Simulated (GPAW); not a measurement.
## Geometry relaxation, with input and output: AlPH6 (part 1 of 5)

- system: AlPH6 (Al(PH3)H3)
- method: BLYP/sz(dzp), RKS, dispersion D3(BJ), scalar-relativistic datasets (GPAW 26.7.0)

The geometry comes from this level: GFN2-xTB.

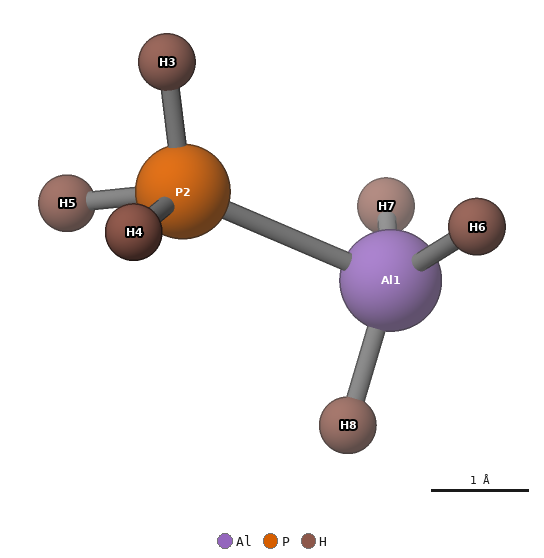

Figure 1. The starting structure (ball-and-stick view, seen at a tilt; atoms are numbered from 1 in the order of the input). Sticks mark near contacts.

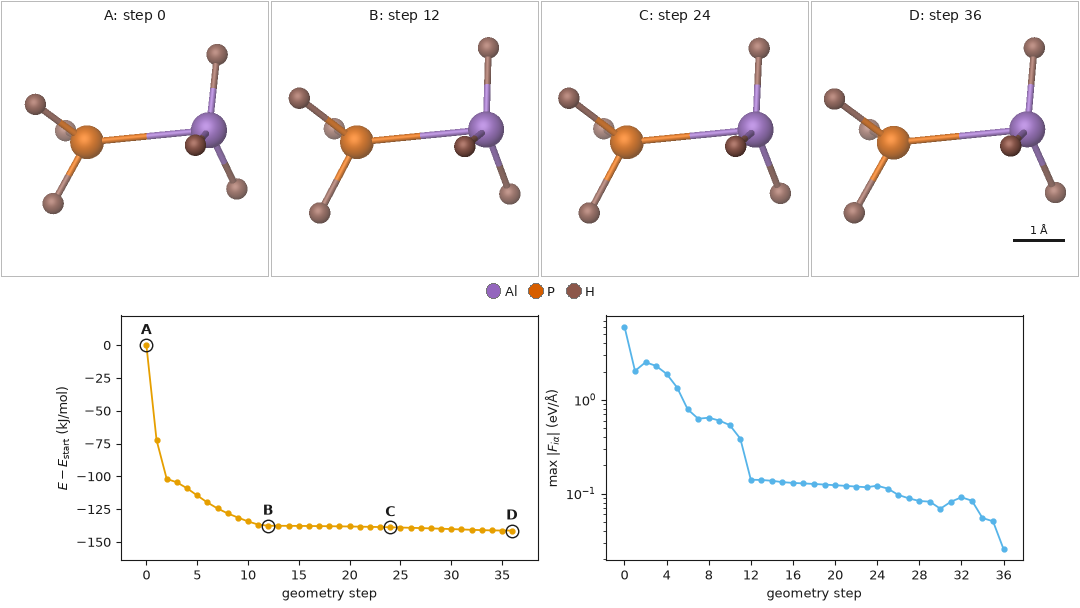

Figure 2. Frames of the relaxation (ball-and-stick view, seen at a tilt) above the curves, on which the letters mark them (steps are counted from 0).

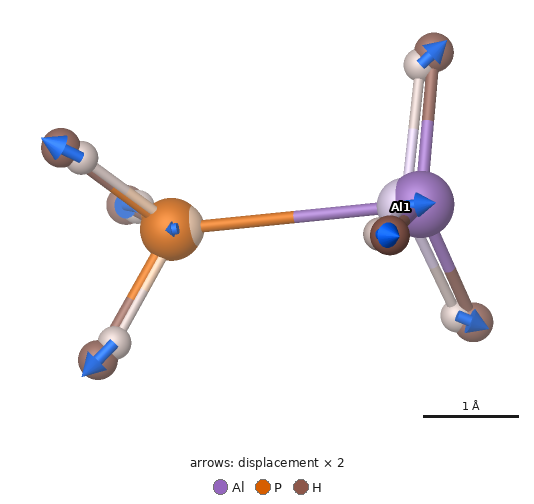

Figure 3. Start (faint) and end (solid) with the displacements as blue arrows, magnified 2 times (ball-and-stick view, seen at a tilt). The two geometries are laid on each other by the best rigid fit. Over 36 geometry steps the energy falls by 141.3 kJ/mol. Largest force component: 6 eV/Å at the start, 0.026 eV/Å at the end. The largest moves after the best rigid fit, 0.25 Å, are those of H3 and H4. Largest moves by element: H 0.25 Å, Al 0.17 Å, P 0.07 Å. Among the contacts that change: Al1–P2 2.511 → 2.750 Å, P2–H3 1.382 → 1.585 Å, P2–H4 1.382 → 1.585 Å, Al1–H6 1.569 → 1.684 Å. (Atoms are counted from 1 in the order of the input.)

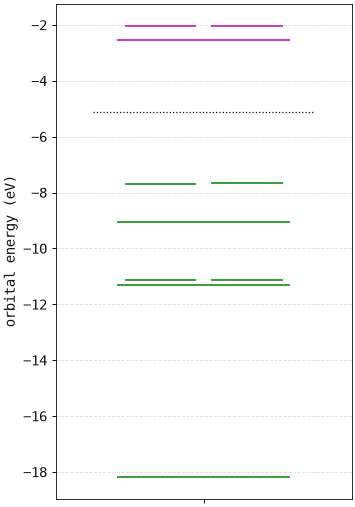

Figure 4. Orbital energies near the frontier; the dotted line parts filled from empty levels, and levels within 0.02 eV of each other stand side by side. Highest filled −7.67 eV, lowest empty −2.53 eV, 5.14 eV apart.

These pictures come from the run below.

**Input file (calc.py)**
```python
from ase.calculators.mixing import SumCalculator
from ase.io import read, write
from ase.optimize import FIRE
from dftd3.ase import DFTD3
from gpaw import GPAW, setup_paths
from gpaw.atom.configurations import parameters
from gpaw.atom.generator import Generator

# Structure
atoms = read('molecule.xyz')
atoms.center(vacuum=5.0)

# PAW datasets for this functional
for symbol in ['Al', 'H', 'P']:
    Generator(symbol, xcname='BLYP', scalarrel=True, nofiles=True, txt=None).run(**parameters[symbol])
setup_paths.insert(0, '.')

# DFT calculator
calculator = GPAW(mode='lcao', h=0.18, xc='BLYP', maxiter=150, basis='sz(dzp)', txt='-')
atoms.calc = SumCalculator([DFTD3(method='BLYP', damping='d3bj'), calculator])

opt = FIRE(atoms, trajectory='molecule.traj')
converged = opt.run(fmax=0.05, steps=100)
print('Converged:', converged)
print(f'Final energy: {atoms.get_potential_energy():.5f} eV')
print(f'r(H4-P1)                {atoms.get_distance(4, 1):.4f} Ang')
print(f'r(H5-Al0) = {atoms.get_distance(5, 0):.4f} Ang')
write('relaxed.xyz', atoms)
```

**File molecule.xyz**
```
8

Al    -0.004720     0.010610    -1.471770
P     -0.004240    -0.001220     1.038800
H      0.670990     0.952590     1.777140
H      0.509580    -1.071000     1.747700
H     -1.162200     0.080150     1.789520
H      1.557000    -0.010290    -1.624410
H     -0.766580     1.371240    -1.623740
H     -0.799830    -1.332080    -1.633240
```

Launched with:
```bash
OMP_NUM_THREADS=1 python calc.py
```

**What the program printed**
```
__  _  _
 | _ |_)|_||  |
 |__||  | ||/\| - 26.7.0

units:  Angstrom and eV
cores:  1
OpenMP: False

Versions:
  Python: 3.12.14
  ASE:    3.29.0
  Numpy:  2.5.5
  Scipy:  1.18.1
  Libxc:  7.0.0

Input parameters:
  mode=LCAO(),
  basis={'default': 'sz(dzp)'},
  h=0.18,
  maxiter=150,
  xc=XC(name='BLYP')
         .------------------------------.
        /|                              |
       / |                              |
      /  |                              |
     /   |                              |
    /    |                              |
   /     |                              |
  /      |                              |
 *       |                              |
 |       |            H                 |
 |       |       H                      |
 |       |          PH                  |
 |       |                              |
 |       |         H                    |
 |       |          Al  H               |
 |       |       H                      |
 |       .------------------------------.
 |      /                              /
 |     /                              /
 |    /                              /
 |   /                              /
 |  /                              /
 | /                              /
 |/                              /
 *------------------------------*

Atoms  # Å, Bohr magnetons
|   | symbol |        x |        y |        z |    initial magnetic moments |
|---|--------|----------|----------|----------|-----------------------------|
| 0 |     Al | 6.157480 | 6.342690 | 5.161470 | ( 0.0000,  0.0000,  0.0000) |
| 1 |      P | 6.157960 | 6.330860 | 7.672040 | ( 0.0000,  0.0000,  0.0000) |
| 2 |      H | 6.833190 | 7.284670 | 8.410380 | ( 0.0000,  0.0000,  0.0000) |
| 3 |      H | 6.671780 | 5.261080 | 8.380940 | ( 0.0000,  0.0000,  0.0000) |
| 4 |      H | 5.000000 | 6.412230 | 8.422760 | ( 0.0000,  0.0000,  0.0000) |
| 5 |      H | 7.719200 | 6.321790 | 5.008830 | ( 0.0000,  0.0000,  0.0000) |
| 6 |      H | 5.395620 | 7.703320 | 5.009500 | ( 0.0000,  0.0000,  0.0000) |
| 7 |      H | 5.362370 | 5.000000 | 5.000000 | ( 0.0000,  0.0000,  0.0000) |

Unit cell  # Å
| periodic |         x |         y |         z |   lengths |    angles |
|----------|-----------|-----------|-----------|-----------|-----------|
|       no | 12.719200 |  0.000000 |  0.000000 | 12.719200 | 90.000000 |
|       no |  0.000000 | 12.703320 |  0.000000 | 12.703320 | 90.000000 |
|       no |  0.000000 |  0.000000 | 13.422760 | 13.422760 | 90.000000 |

Number of symmetries: 1
Symmetry operations  # r_c * U_cc + t_c -> r_c
|   | kind |            matrix            |
|---|------|------------------------------|
| 0 |  E   |  1, 0, 0,  0, 1, 0,  0, 0, 1 |

BZ-sampling:
  Number of BZ points: 1
  Number of IBZ points: 1

  Monkhorst-Pack size: [1, 1, 1]
  Monkhorst-Pack shift: [0, 0, 0]

K-points  # in reciprocal-cell coordinates
|   |                                coordinates |     weight |
|---|--------------------------------------------|------------|
| 0 | (  0.00000000,   0.00000000,   0.00000000) | 1.00000000 |

basis functions: 14
Spin-components: 1 (collinear spins)
Bands:           13
Projectors:      28
Spin-degeneracy: 2
Datatype:        <class 'float'>

  Storage: CPU
  Wave functions: 1_456 bytes (1_456 per core)

Parallelization:
  kpt:    1
  domain: 1
  band:   1

Density:
  Valence electrons: 14.0
  Components: 1
  Grid points: [72 72 76]
  Charge: 0.0  # |e|

Potential:
  Grid points: [72 72 76]

species:
  Al:
    name:    Aluminium
    Z:       13.0
    valence: 3
    core:    10
    charge:  0.0  # [|e|]
    file:    Al.BLYP
    compensation charges:
      type: gauss
      rc: 0.34  # [Å]
      lmax: 2
    cutoffs:
      filter: 1.91  # [Å]
      core: 2.36  # [Å]
    projectors
    | kind |    occ | energy [eV] | rcut [Å] |
    |------|--------|-------------|----------|
    |   3s |  2.000 |      -7.631 |    1.085 |
    |   3p |  1.000 |      -2.564 |    1.085 |
    |    s |        |      19.581 |    1.085 |
    |    p |        |      24.648 |    1.085 |
    |    d |        |       0.000 |    1.085 |

    LCAO basis set for Al:
      Name: sz(dzp)
      File: Al.dzp.basis.gz
      Number of radial functions: 2
      Number of spherical harmonics: 4
        l=0, rc=7.8750 Bohr: 3s-sz confined orbital
        l=1, rc=10.4219 Bohr: 3p-sz confined orbital
      Number of RI-basis functions 0

  P:
    name:    Phosphorus
    Z:       15.0
    valence: 5
    core:    10
    charge:  0.0  # [|e|]
    file:    P.BLYP
    compensation charges:
      type: gauss
      rc: 0.30  # [Å]
      lmax: 2
    cutoffs:
      filter: 1.69  # [Å]
      core: 1.81  # [Å]
    projectors
    | kind |    occ | energy [eV] | rcut [Å] |
    |------|--------|-------------|----------|
    |   3s |  2.000 |     -13.831 |    0.953 |
    |   3p |  3.000 |      -5.357 |    0.953 |
    |    s |        |      13.380 |    0.953 |
    |    p |        |      21.855 |    0.953 |
    |    d |        |       0.000 |    0.953 |

    LCAO basis set for P:
      Name: sz(dzp)
      File: P.dzp.basis.gz
      Number of radial functions: 2
      Number of spherical harmonics: 4
        l=0, rc=6.0938 Bohr: 3s-sz confined orbital
        l=1, rc=7.7031 Bohr: 3p-sz confined orbital
      Number of RI-basis functions 0

  H:
    name:    Hydrogen
    Z:       1.0
    valence: 1
    core:    0
    charge:  0.0  # [|e|]
    file:    H.BLYP
    compensation charges:
      type: gauss
      rc: 0.15  # [Å]
      lmax: 2
    cutoffs:
      filter: 0.85  # [Å]
      core: 0.53  # [Å]
    projectors
    | kind |    occ | energy [eV] | rcut [Å] |
    |------|--------|-------------|----------|
    |   1s |  1.000 |      -6.535 |    0.476 |
    |    s |        |      20.676 |    0.476 |
    |    p |        |       0.000 |    0.476 |

    LCAO basis set for H:
      Name: sz(dzp)
      File: H.dzp.basis.gz
      Number of radial functions: 1
      Number of spherical harmonics: 1
        l=0, rc=6.4219 Bohr: 1s-sz confined orbital
      Number of RI-basis functions 0

Reference energy: -15990.738744  # eV

eigensolver:
  <gpaw.new.lcao.eigensolver.LCAOEigensolver object at 0x7fc5fa13d430>
density mixing:
  MSR1-Mixer
  Pratt-step length: 0.05
  Maximum mixing coefficient: 0.75
  Old densities: 10
  SVD Regularization: 0.005
  Good broyden scale: 1.0
  Trust region scale: 1.0
  Backstep threshold: 4.0
  History deletion threshold: 6.0
  Fourier metric: weight=20.0, sigma=0.015

occupation numbers:
  # Zero width

FastPoissonSolver using
    Stencil: 6*3+1=19 point O(h^6) finite-difference Laplacian
    FFT axes: []
    FST axes: [np.int64(0), np.int64(1), np.int64(2)]

xc functional:
  name: BLYP with 2 nearest neighbor stencil
interpolation: tri-quintic # 5. degree polynomial

         .------------------------------.
        /|                              |
       / |                              |
      /  |                              |
     /   |                              |
    /    |                              |
   /     |                              |
  /      |                              |
 *       |                              |
 |       |            H                 |
 |       |       H                      |
 |       |          PH                  |
 |       |                              |
 |       |         H                    |
 |       |          Al  H               |
 |       |       H                      |
 |       .------------------------------.
 |      /                              /
 |     /                              /
 |    /                              /
 |   /                              /
 |  /                              /
 | /                              /
 |/                              /
 *------------------------------*

Atoms  # Å, Bohr magnetons
|   | symbol |        x |        y |        z |    initial magnetic moments |
|---|--------|----------|----------|----------|-----------------------------|
| 0 |     Al | 6.157480 | 6.342690 | 5.161470 | ( 0.0000,  0.0000,  0.0000) |
| 1 |      P | 6.157960 | 6.330860 | 7.672040 | ( 0.0000,  0.0000,  0.0000) |
| 2 |      H | 6.833190 | 7.284670 | 8.410380 | ( 0.0000,  0.0000,  0.0000) |
| 3 |      H | 6.671780 | 5.261080 | 8.380940 | ( 0.0000,  0.0000,  0.0000) |
| 4 |      H | 5.000000 | 6.412230 | 8.422760 | ( 0.0000,  0.0000,  0.0000) |
| 5 |      H | 7.719200 | 6.321790 | 5.008830 | ( 0.0000,  0.0000,  0.0000) |
| 6 |      H | 5.395620 | 7.703320 | 5.009500 | ( 0.0000,  0.0000,  0.0000) |
| 7 |      H | 5.362370 | 5.000000 | 5.000000 | ( 0.0000,  0.0000,  0.0000) |

Unit cell  # Å
| periodic |         x |         y |         z |   lengths |    angles |
|----------|-----------|-----------|-----------|-----------|-----------|
|       no | 12.719200 |  0.000000 |  0.000000 | 12.719200 | 90.000000 |
|       no |  0.000000 | 12.703320 |  0.000000 | 12.703320 | 90.000000 |
|       no |  0.000000 |  0.000000 | 13.422760 | 13.422760 | 90.000000 |

Number of symmetries: 1
Symmetry operations  # r_c * U_cc + t_c -> r_c
|   | kind |            matrix            |
|---|------|------------------------------|
| 0 |  E   |  1, 0, 0,  0, 1, 0,  0, 0, 1 |

BZ-sampling:
  Number of BZ points: 1
  Number of IBZ points: 1

  Monkhorst-Pack size: [1, 1, 1]
  Monkhorst-Pack shift: [0, 0, 0]

K-points  # in reciprocal-cell coordinates
|   |                                coordinates |     weight |
|---|--------------------------------------------|------------|
| 0 | (  0.00000000,   0.00000000,   0.00000000) | 1.00000000 |

basis functions: 14
Spin-components: 1 (collinear spins)
Bands:           13
Projectors:      28
Spin-degeneracy: 2
Datatype:        <class 'float'>

  Storage: CPU
  Wave functions: 1_456 bytes (1_456 per core)

Parallelization:
  kpt:    1
  domain: 1
  band:   1

Density:
  Valence electrons: 14.0
  Components: 1
  Grid points: [72 72 76]
  Charge: 0.0  # |e|

Potential:
  Grid points: [72 72 76]

species:
  Al:
    name:    Aluminium
    Z:       13.0
    valence: 3
    core:    10
    charge:  0.0  # [|e|]
    file:    Al.BLYP
    compensation charges:
      type: gauss
      rc: 0.34  # [Å]
      lmax: 2
    cutoffs:
      filter: 1.91  # [Å]
      core: 2.36  # [Å]
    projectors
    | kind |    occ | energy [eV] | rcut [Å] |
    |------|--------|-------------|----------|
    |   3s |  2.000 |      -7.631 |    1.085 |
    |   3p |  1.000 |      -2.564 |    1.085 |
    |    s |        |      19.581 |    1.085 |
    |    p |        |      24.648 |    1.085 |
    |    d |        |       0.000 |    1.085 |

    LCAO basis set for Al:
      Name: sz(dzp)
      File: Al.dzp.basis.gz
      Number of radial functions: 2
      Number of spherical harmonics: 4
        l=0, rc=7.8750 Bohr: 3s-sz confined orbital
        l=1, rc=10.4219 Bohr: 3p-sz confined orbital
      Number of RI-basis functions 0
```

Cost: the GPAW run behind this (8 atoms in its input) needed 10 min of wall time on one thread of Intel Xeon at 2.5 GHz (Skylake/Cascade Lake). The host was shared, so the time is rough.
